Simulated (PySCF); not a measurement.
## Frequency calculation of SiH$_{3}$Cl

System: SiH$_{3}$Cl.
Method: RKS PBE0-D4/def2-TZVP, density fitting (PySCF 2.14.0).

The geometry comes from this level: PBE0-D4/def2-TZVP.

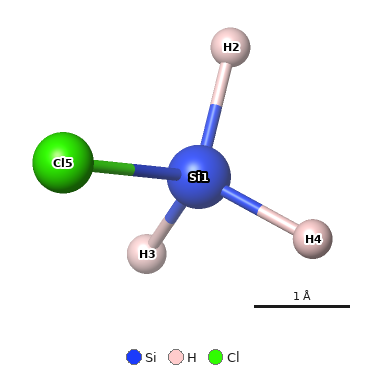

*The input geometry (ball-and-stick view, seen at a tilt; atoms are numbered from 1 in the order of the input).*

Bond lengths as drawn: Cl–Si 2.05 Å and H–Si 1.48 Å.

### The input
```python
import json, numpy as np
from pyscf import gto, scf, dft, mp, cc
EV, BOHR = 27.211386245988, 0.529177210903
mol = gto.M(atom="""
Si -0.467058 0.804553 0.151420
H 0.734757 0.422921 0.927589
H -0.134861 0.929431 -1.286201
H -1.545504 -0.191117 0.347088
Cl -1.130528 2.626674 0.828473
""", basis="def2-tzvp", charge=0, spin=0, max_memory=7225, verbose=0)
def mean_field(mol, dm=None):
    mf = dft.RKS(mol, xc="pbe0").density_fit()
    mf.conv_tol = 1e-9; mf.grids.level = 4
    mf.kernel(dm0=dm)
    if not mf.converged: mf = mf.newton().run(mf.mo_coeff, mf.mo_occ)
    assert mf.converged
    return mf
def d4(mol):
    from pyscf.dispersion.dftd4 import DFTD4Dispersion
    real = gto.M(atom=[(mol.atom_pure_symbol(i), mol.atom_coord(i)) for i in range(5)], unit='B', charge=mol.charge, spin=None, basis='def2-svp', verbose=0)
    r = DFTD4Dispersion(real, xc="pbe0", atm=True).get_dispersion(grad=True); return r["energy"], r["gradient"]
def energy_and_gradient(mol, dm=None):
    mf = mean_field(mol, dm); e, g = d4(mol)
    return mf, (mf.e_tot + e) * EV, (mf.nuc_grad_method().kernel()[:5] + g) * EV / BOHR
out = {}
from pyscf.hessian import thermo
mf = mean_field(mol); n = mol.natm; h = mf.Hessian().kernel(); x0 = mol.atom_coords()
for i in range(n):
    for a in range(3):
        g = []
        for s in (1, -1):
            x = x0.copy(); x[i, a] += s * 0.005; g.append(d4(mol.set_geom_(x, unit='B', inplace=False))[1])
        h[i, :, a, :] += (g[0] - g[1]) / 0.01
for i in range(n): h[i, i] -= h[i].sum(0)  # translational sum rule: the analytic Hessian lacks the grid's response
w = thermo.harmonic_analysis(mol, h, imaginary_freq=False)['freq_wavenumber']; r = w[w > 0] * 1.239842e-4; T = [298.15, 498.15, 698.15, 898.15]
print("Vibrations: " + " ".join(f"{a:.2f}" for a in w) + f" cm⁻¹, zero-point energy {r.sum() / 2:.6f} eV")
A = [r.sum() / 2 + 8.617333e-5 * t * np.log(1 - np.exp(-r / 8.617333e-5 / t)).sum() for t in T]
out.update(energy=(mf.e_tot + d4(mol)[0]) * EV, converged=True, hessian=(h.transpose(0, 2, 1, 3).reshape(3 * n, -1) * EV / BOHR**2).round(5).tolist(), temperatures=T, free_energy=A)
out['s2'] = mf.spin_square()[0]; out['nelec'] = mol.nelec
print(f"Total energy {out['energy']:.6f} eV, <S^2> {out['s2']:.4f}")
json.dump(out, open("out.json", "w"), default=float)
```

Hardware: 4 threads of Oxide Virtual Turin-like, 27 GiB of memory available, shared host.

Launch command:
```bash
OMP_NUM_THREADS=4 python run.py
```

### Log
```
Vibrations: 551.58 656.11 656.31 943.34 946.95 946.98 2246.81 2259.30 2259.66 cm⁻¹, zero-point energy 0.710866 eV
Total energy -20443.397663 eV, <S^2> 0.0000
```

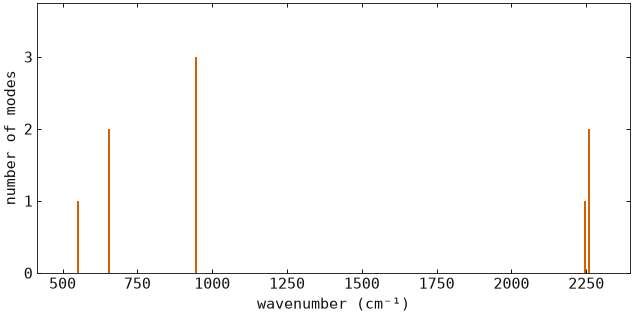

*Harmonic vibrational wavenumbers from the force constants; neighbouring modes closer than 8 cm⁻¹ are counted in one stick.*

9 modes from 552 to 2260 cm⁻¹, none imaginary.

### Summary

- outcome: converged
- total energy: −20443.3977 eV
- wall time: 24 s (CPU time 82 s)
- peak memory: 1.3 GiB
